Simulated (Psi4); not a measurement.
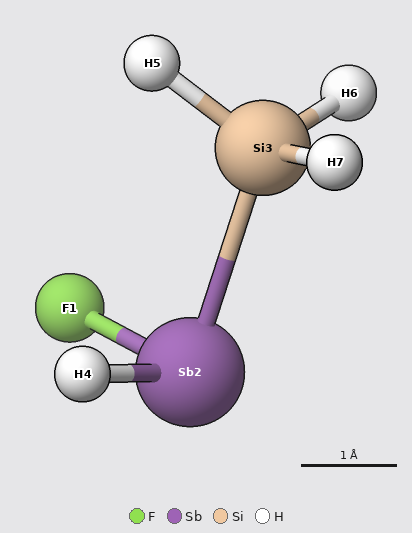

Figure 1. The input geometry (ball-and-stick view, seen at an oblique angle; atoms are numbered from 1 in the order of the input). Sticks mark near contacts.

# Single-point calculation, with input and output: SiSbH4F

- system: SiSbH4F, SMILES [F][SbH][SiH3]
- method: wB97M-V/def2-TZVPP, RKS, core potentials def2 (Psi4 1.11)

The geometry comes from this level: own PBE0/def2-TZVP.

## The input (calc.py)
```python
import psi4

psi4.set_memory(3300000000)
psi4.set_num_threads(2)
psi4.core.set_output_file('psi4.out', False)

m = psi4.geometry("""
0 1
F     -0.606770    -2.120180     1.030750
Sb    -1.508980    -0.829080    -0.083970
Si     0.436490     0.880100     0.019010
H     -0.860540    -1.449850    -1.548030
H      1.741500     0.204750    -0.189790
H      0.426050     1.566980     1.336210
H      0.209180     1.889150    -1.052030
symmetry c1
""")

psi4.set_options(dict(basis='def2-TZVPP', scf_type='df', dft_radial_points=99, dft_spherical_points=590, dft_vv10_postscf=True))

e_tot, wfn = psi4.energy("wb97m-v", return_wfn=True)
print(f'wb97m-v energy: {e_tot:.10f} Eh')
```

Machine: 2 threads of Intel Xeon @ 2.50GHz (Skylake/Cascade Lake), 160 GiB of memory available, shared host.

Launch command:
```bash
python calc.py
```

## What the program printed
```
=> Loading Basis Set <=

    Name: DEF2-TZVPP
    Role: ORBITAL
    Keyword: BASIS

    !!!  WARNING: ECP capability is in beta. Please check occupations closely.  !!!

         ---------------------------------------------------------
                                   SCF
                              RKS Reference
                        2 Threads,   3147 MiB Core
         ---------------------------------------------------------

  ==> Geometry <==

    Molecular point group: c1
    Full point group: C1

    Geometry (in Angstrom), charge = 0, multiplicity = 1:

       Center              X                  Y                   Z               Mass
    ------------   -----------------  -----------------  -----------------  -----------------
         F            0.441621188490    -1.458974425523     0.981322301079    18.998403162730
         SB          -0.460588811510    -0.167874425523    -0.133397698921   120.903812000000
         SI           1.484881188490     1.541305574477    -0.030417698921    27.976926534650
         H            0.187851188490    -0.788644425523    -1.597457698921     1.007825032230
         H            2.789891188490     0.865955574477    -0.239217698921     1.007825032230
         H            1.474441188490     2.228185574477     1.286782301079     1.007825032230
         H            1.257571188490     2.550355574477    -1.101457698921     1.007825032230

  Running in c1 symmetry.

  Rotational constants: A =      0.24916  B =      0.08864  C =      0.06851 [cm^-1]
  Rotational constants: A =   7469.58173  B =   2657.26567  C =   2053.94192 [MHz]
  Nuclear repulsion =  184.220495924232551

  Charge       = 0
  Multiplicity = 1
  Electrons    = 50
  Nalpha       = 25
  Nbeta        = 25

  ==> Algorithm <==

  SCF Algorithm Type is DF.
  DIIS enabled.
  MOM disabled.
  Fractional occupation disabled.
  Guess Type is SAD.
  Energy threshold   = 1.00e-06
  Density threshold  = 1.00e-06
  Integral threshold = 1.00e-12

  ==> Primary Basis <==

  Basis Set: DEF2-TZVPP
    Blend: DEF2-TZVPP
    Number of shells: 65
    Number of basis functions: 179
    Number of Cartesian functions: 203
    Spherical Harmonics?: true
    Max angular momentum: 3

  Core potential: DEF2-TZVPP
    Number of shells: 4
    Number of ECP primitives: 18
    Number of ECP core electrons: 28
    Max angular momentum: 3

  ==> DFT Potential <==

   => LibXC <=

    Version 7.1.2

   => Composite Functional: WB97M-V <=

    wB97M-V Hyb-GGA Exchange-Correlation Functional

    Deriv               =              1
    GGA                 =           TRUE
    Meta                =           TRUE

    Exchange Hybrid     =           TRUE
    MP2 Hybrid          =          FALSE

   => Exchange-Correlation Functionals <=

    1.0000   wB97M-V exchange-correlation functional

   => Exact (HF) Exchange <=

    0.8500            HF,LR [omega = 0.3000]
    0.1500               HF

   => LibXC Density Thresholds  <==

    XC_HYB_MGGA_XC_WB97M_V:  1.00E-13

   => VV10 Non-Local Parameters <=

    VV10 B              =     6.0000E+00
    VV10 C              =     1.0000E-02

   => Molecular Quadrature <=

    Radial Scheme          =       TREUTLER
    Pruning Scheme         =           NONE
    Nuclear Scheme         =       TREUTLER

    Blocking Scheme        =         OCTREE
    BS radius alpha        =              1
    Pruning alpha          =              1
    Radial Points          =             99
    Spherical Points       =            590
    Total Points           =         389268
    Total Blocks           =           2843
    Max Points             =            256
    Max Functions          =            171
    Weights Tolerance      =       1.00E-15

   => Loading Basis Set <=

    Name: (DEF2-TZVPP AUX)
    Role: JKFIT
    Keyword: DF_BASIS_SCF

  ==> Integral Setup <==

  DFHelper Memory: AOs need 0.341 GiB; user supplied 0.341 GiB.
  SCF_SUBTYPE=INCORE selected. In-core MEM_DF algorithm will be used.
  Using in-core AOs.

  ==> MemDFJK: Density-Fitted J/K Matrices <==

    J tasked:                   Yes
    K tasked:                   Yes
    wK tasked:                  Yes
    Omega:                3.000E-01
    Memory [MiB]:               349
    Algorithm:                 Core
    Schwarz Cutoff:           1E-12
    Mask sparsity (%):       6.7226
    Fitting Condition:        1E-10

   => Auxiliary Basis Set <=

  Basis Set: (DEF2-TZVPP AUX)
    Blend: DEF2-UNIVERSAL-JKFIT
    Number of shells: 133
    Number of basis functions: 495
    Number of Cartesian functions: 637
    Spherical Harmonics?: true
    Max angular momentum: 5

  Cached 50.0% of DFT collocation blocks in 1.685 [GiB].

  Minimum eigenvalue in the overlap matrix is 2.4023427334E-03.
  Reciprocal condition number of the overlap matrix is 4.5677908175E-04.
    Using symmetric orthogonalization.

  ==> Pre-Iterations <==

  SCF Guess: Superposition of Atomic Densities via on-the-fly atomic UHF (no occupation information).

   -------------------------
    Irrep   Nso     Nmo
   -------------------------
     A        179     179
   -------------------------
    Total     179     179
   -------------------------

  VV10: post-SCF option active

  ==> Iterations <==

                           Total Energy        Delta E     RMS |[F,P]|

   @DF-RKS iter SAD:  -629.86679463556879   -6.29867e+02   0.00000e+00
   @DF-RKS iter   1:  -631.94820798773344   -2.08141e+00   4.17338e-03 ADIIS/DIIS
   @DF-RKS iter   2:  -632.04361885655828   -9.54109e-02   3.68641e-03 ADIIS/DIIS
   @DF-RKS iter   3:  -632.15590593306104   -1.12287e-01   7.34713e-04 ADIIS/DIIS
   @DF-RKS iter   4:  -632.16109141068318   -5.18548e-03   1.55615e-04 ADIIS/DIIS
   @DF-RKS iter   5:  -632.16147476458934   -3.83354e-04   2.94885e-05 DIIS
   @DF-RKS iter   6:  -632.16151426298529   -3.94984e-05   1.01604e-05 DIIS
   @DF-RKS iter   7:  -632.16151929934665   -5.03636e-06   3.37398e-06 DIIS
   @DF-RKS iter   8:  -632.16151983539714   -5.36050e-07   9.78950e-07 DIIS
  Energy and wave function converged.

  ==> Computing Non-Self-Consistent VV10 Energy Correction <==

  ==> Post-Iterations <==

   Electrons on quadrature grid:
      Ntotal   =   50.0000001378 ; deviation = 1.378e-07

    Orbital Energies [Eh]
    ---------------------

    Doubly Occupied:

       1A    -66.419638     2A    -24.856446     3A     -5.900825
       4A     -5.455970     5A     -4.120340     6A     -4.115074
       7A     -4.111120     8A     -3.769983     9A     -3.769065
      10A     -3.768820    11A     -1.458062    12A     -1.449096
      13A     -1.446058    14A     -1.442551    15A     -1.440449
      16A     -1.255124    17A     -0.713832    18A     -0.640585
      19A     -0.521515    20A     -0.509452    21A     -0.503666
      22A     -0.461400    23A     -0.458784    24A     -0.401473
      25A     -0.344953

    Virtual:

      26A      0.000563    27A      0.036304    28A      0.062775
      29A      0.091299    30A      0.104576    31A      0.116446
      32A      0.150182    33A      0.163074    34A      0.189389
      35A      0.207116    36A      0.219687    37A      0.229179
      38A      0.237046    39A      0.243299    40A      0.290054
      41A      0.292818    42A      0.344780    43A      0.354453
      44A      0.373099    45A      0.395595    46A      0.404044
      47A      0.417373    48A      0.436390    49A      0.498088
      50A      0.520229    51A      0.573017    52A      0.599111
      53A      0.608953    54A      0.664418    55A      0.730507
      56A      0.738742    57A      0.752307    58A      0.758388
      59A      0.781835    60A      0.790236    61A      0.810112
      62A      0.833070    63A      0.850339    64A      0.864419
      65A      0.898607    66A      0.918909    67A      0.929528
      68A      0.938381    69A      0.964945    70A      1.011394
      71A      1.026103    72A      1.039546    73A      1.042761
      74A      1.059610    75A      1.114134    76A      1.132233
      77A      1.159798    78A      1.172776    79A      1.205473
      80A      1.226665    81A      1.236150    82A      1.282031
      83A      1.305545    84A      1.321211    85A      1.330108
      86A      1.336014    87A      1.356041    88A      1.389432
      89A      1.418475    90A      1.444191    91A      1.461606
      92A      1.463411    93A      1.488617    94A      1.501402
      95A      1.549609    96A      1.631654    97A      1.664120
      98A      1.678597    99A      1.930011   100A      2.111878
     101A      2.124250   102A      2.243535   103A      2.265335
     104A      2.457745   105A      2.487882   106A      2.545411
     107A      2.579991   108A      2.595771   109A      2.622614
     110A      2.635411   111A      2.698331   112A      2.726516
     113A      2.747540   114A      2.780415   115A      2.794347
     116A      3.171572   117A      3.222778   118A      3.224565
     119A      3.270318   120A      3.281086   121A      3.337009
     122A      3.345955   123A      3.347186   124A      3.367305
     125A      3.394177   126A      3.418858   127A      3.423967
     128A      3.457173   129A      3.466632   130A      3.485824
     131A      3.549304   132A      3.562562   133A      3.595999
     134A      3.643519   135A      3.685820   136A      3.751199
     137A      3.769216   138A      3.783070   139A      3.865367
     140A      3.876735   141A      3.943985   142A      3.949359
     143A      3.960205   144A      3.986272   145A      4.019704
     146A      4.111718   147A      4.123724   148A      4.162840
     149A      4.413098   150A      4.527493   151A      4.533141
     152A      4.537452   153A      4.697044   154A      4.703028
     155A      4.763882   156A      5.272711   157A      5.298875
     158A      6.572627   159A      6.818345   160A      6.829408
     161A      7.026807   162A      7.032839   163A      7.037882
     164A      7.038448   165A      7.046160   166A      7.047655
     167A      7.063950   168A      8.446050   169A      8.463240
     170A      8.594499   171A      8.604507   172A      8.837025
     173A     12.042237   174A     39.453898   175A     39.481444
     176A     39.562326   177A     40.488681   178A     57.360047
     179A    112.996634

    Final Occupation by Irrep:
              A
    DOCC [    25 ]
    NA   [    25 ]
    NB   [    25 ]

  @DF-RKS Final Energy:  -631.96350038377307

   => Energetics <=

    Nuclear Repulsion Energy =            184.2204959242325515
    One-Electron Energy =               -1330.5236883826448775
    Two-Electron Energy =                 552.2525152125122077
    DFT Exchange-Correlation Energy =     -38.1108543448108179
    Empirical Dispersion Energy =           0.0000000000000000
    VV10 Nonlocal Energy =                  0.1980312069377873
    Total Energy =                       -631.9635003837730665

Computation Completed

Properties will be evaluated at   0.000000,   0.000000,   0.000000 [a0]

Properties computed using the SCF density matrix

 Multipole Moments:

 ------------------------------------------------------------------------------------
     Multipole            Electronic (a.u.)      Nuclear  (a.u.)        Total (a.u.)
 ------------------------------------------------------------------------------------

 L = 1.  Multiply by 2.5417464519 to convert [e a0] to [Debye]
 Dipole X            :        -37.9458394           37.5661291           -0.3797103
 Dipole Y            :        -17.1148230           17.8432641            0.7284411
 Dipole Z            :         -7.4654404            6.9665794           -0.4988610
 Magnitude           :                                                    0.9610768

 ------------------------------------------------------------------------------------

	total time  =         45 seconds =       0.75 minutes
```

## Standard output
```
wb97m-v energy: -631.9635003838 Eh
```

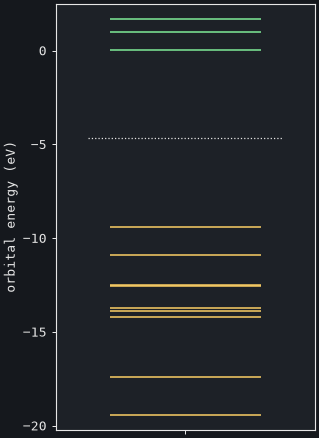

Figure 2. Orbital energies near the frontier; the dotted line parts filled from empty levels, and levels within 0.02 eV of each other stand side by side. Highest filled −9.39 eV, lowest empty 0.02 eV, 9.41 eV apart.

## Results in brief

| quantity | value |
| --- | --- |
| outcome | converged |
| total energy | −631.963500 hartree |
| basis functions | 179 |
| HOMO | −9.39 eV |
| LUMO | 0.02 eV |
| dipole moment | 2.44 D |
| wall time | 47 s (CPU time 2.7 min) |
| peak memory | 2.3 GiB |
